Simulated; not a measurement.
# CdHg3O4: what a guessed cell relaxes into

Where does this trial cell of CdHg3O4 go when cell and atoms are let free?

Method: DFT PBE, scalar-relativistic, plane waves, PAW.

## Step 1: Starting point

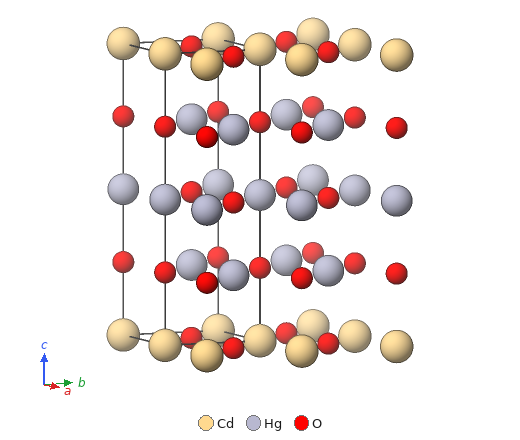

The starting structure, seen slightly off an axis (cadmium orange, mercury light grey, oxygen red). 2×2×1 cells are drawn. Atoms on the faces are drawn again on the opposite ones.

Coordinates:

```
CELL_PARAMETERS angstrom
3.68349 0.00000 0.00000
0.00000 3.68349 0.00000
0.00000 0.00000 10.41848
ATOMIC_POSITIONS crystal
Cd 0.00000 0.00000 0.00000
Hg 0.50000 0.50000 0.25000
Hg 0.00000 0.00000 0.50000
Hg 0.50000 0.50000 0.75000
O 0.00000 0.00000 0.25000
O 0.50000 0.50000 0.50000
O 0.00000 0.00000 0.75000
O 0.50000 0.50000 0.00000
```

The start is an ordering of an alloy on its end members' structure types: elements ordered on the sites of the CdO type, Cd/Hg on Cd (P4/mmm, No. 123).

## Step 2: The guess as it stands, on a coarse mesh

The input, input.yaml:

```yaml
crystal:
  lattice:
    - [3.6834895, 0.0, 0.0]
    - [0.0, 3.6834895, 0.0]
    - [0.0, 0.0, 10.41848162]
  atoms:
    - { symbol: Cd, position: [0.0, 0.0, 0.0] }
    - { symbol: Hg, position: [0.5, 0.5, 0.25] }
    - { symbol: Hg, position: [0.0, 0.0, 0.5] }
    - { symbol: Hg, position: [0.5, 0.5, 0.75] }
    - { symbol: O, position: [0.0, 0.0, 0.25] }
    - { symbol: O, position: [0.5, 0.5, 0.5] }
    - { symbol: O, position: [0.0, 0.0, 0.75] }
    - { symbol: O, position: [0.5, 0.5, 0.0] }
basis:
  ecutwfc: 420
kpoints:
  mp_grid: { grid: [6, 6, 2] }
hamiltonian:
  xc: pbe
scf:
  occupations: { method: gaussian, width: 0.1 }
  lower_state_search: "off"
output:
  forces: true
  stress: true
  eigenvalues: true
```

Command:

```
$ dft run input.yaml --threads 1 --pin off --max-ram 2560MiB --backend cpu --events-out ev --progress --plain --runs-dir out
```

The log of the run, shortened:

```text
[...]
SCF converged after 7 iterations
Free energy (F): -51956.089079 eV
[...]
E sigma→0 (E₀):  -51956.082347 eV
Entropy (-TS):   -0.013464 eV (-1.683 meV/atom)
Fermi energy:    8.915021 eV
[...]
--- Forces (eV/Å), atoms counted from 1 ---
  atom   1  Cd    -0.00000000     0.00000000     0.00000000
  atom   2  Hg     0.00000000     0.00000000    -0.00023900
  atom   3  Hg     0.00000000     0.00000000     0.00000000
  atom   4  Hg    -0.00000000     0.00000000     0.00023900
  atom   5  O      0.00000000     0.00000000    -0.19471373
  atom   6  O      0.00000000    -0.00000000    -0.00000000
  atom   7  O     -0.00000000     0.00000000     0.19471373
  atom   8  O     -0.00000000    -0.00000000    -0.00000000
[...]
--- Stress (GPa, compression-positive) ---
      -13.576748       0.000000      -0.000000
        0.000000     -13.576748       0.000000
       -0.000000       0.000000     -13.583164
  P = ⅓ Tr σ = -13.5789 GPa (-135.789 kbar)
--- Band table (eV; the first three rows and the last of 20) ---
[...]
```

Run time: 9 s. Hardware: 1 thread of Arm Neoverse V1, shared host; peak memory 0.45 GiB.

The probe gives pressure -13.6 GPa, largest force 0.19 eV/Å, gap on this mesh none (metal). A cheap, loose relaxation comes first.

[end of part 1 of 4]
